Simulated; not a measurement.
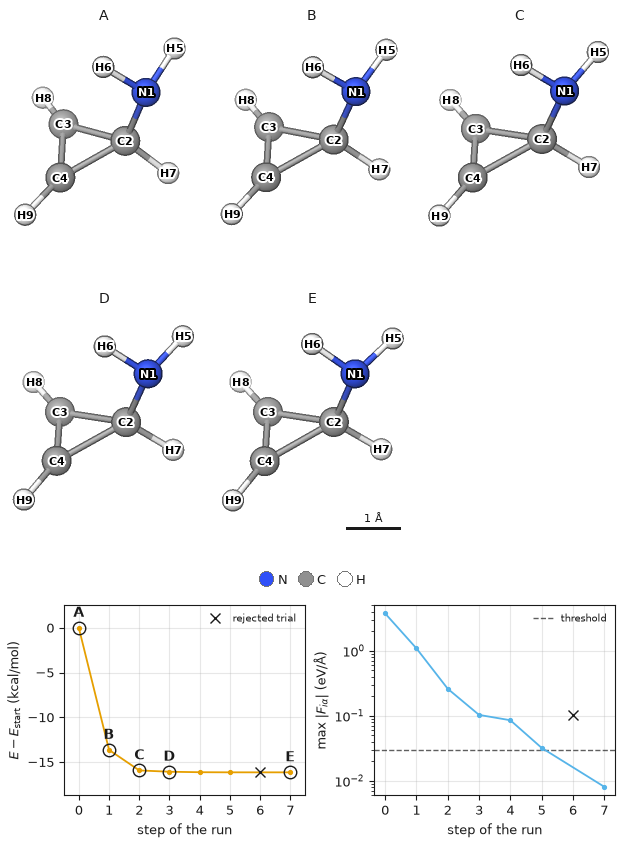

Frames of a relaxation of C3H5N (coarse preliminary run), marked on the history of the run. A ball-and-stick model, seen from a free direction.

The start comes from a force field.

Level of theory: RKS PBE-D4/def2-SVP.

The input:
```yaml
crystal:
  periodic: [false, false, false]
  atoms:
    - {symbol: N, position_ang: [-0.190700, 1.214900, -0.576700]}
    - {symbol: C, position_ang: [0.517700, 0.096600, -0.167700]}
    - {symbol: C, position_ang: [-0.215200, -1.121700, 0.043200]}
    - {symbol: C, position_ang: [0.296700, -0.459900, 1.104700]}
    - {symbol: H, position_ang: [-0.414100, 1.220200, -1.609200]}
    - {symbol: H, position_ang: [-1.157300, 1.307200, -0.146700]}
    - {symbol: H, position_ang: [1.573700, 0.025100, -0.505100]}
    - {symbol: H, position_ang: [-0.631700, -1.951900, -0.364800]}
    - {symbol: H, position_ang: [0.309400, -0.376900, 2.205300]}
basis:
  gaussian: {orbitals: def2-SVP}
hamiltonian: {xc: pbe, dispersion: d4}
relax: {f_tol: 0.03, max_steps: 200}
```

Launched with:
```bash
dft run in.yaml --threads 2 --pin off --events-out ev --progress --plain --max-ram 4352MiB
```

### What happens along the run?

The energy falls by 16.1 kcal/mol in 6 accepted moves (7 points after the start). The largest force component goes from 3.8 to 0.0081 eV/Å. The line search rejected the trial step at point 6 of the run, counted from 0. The largest move after the best rigid fit is that of H5, 0.27 Å. By element the largest moves are H 0.27 Å, C 0.13 Å, N 0.10 Å. Near-neighbour distances that change, for instance: C2–C4 1.406 → 1.496 Å, C3–H8 1.014 → 1.098 Å, C2–C3 1.437 → 1.515 Å, N1–C2 1.386 → 1.446 Å. Among the angles between lasting bonds that change: N1–C2–H7 116.6° → 110.4°, N1–C2–C3 117.8° → 123.9°, C4–C2–H7 113.5° → 119.4°. Cost: 11 s on 2 threads of Arm Neoverse V1 (shared host). From step 0 to 1: H8 moves most (0.13 Å), energy −13.6 kcal/mol. From step 1 to 2: H5 moves most (0.08 Å), energy −2.29 kcal/mol. From step 2 to 3: H6 moves most (0.04 Å), energy −0.15 kcal/mol. From step 3 to 7: H6 moves most (0.07 Å), energy −0.07 kcal/mol.

| step | E − E(0), kcal/mol | largest force component, eV/Å | note |
| --- | --- | --- | --- |
| 0 | 0.00 | 3.7655 |  |
| 1 | -13.63 | 1.0925 |  |
| 2 | -15.93 | 0.2613 |  |
| 3 | -16.07 | 0.1035 |  |
| 4 | -16.13 | 0.0856 |  |
| 5 | -16.14 | 0.0322 |  |
| 6 | -16.14 | 0.1047 | rejected |
| 7 | -16.14 | 0.0081 |  |
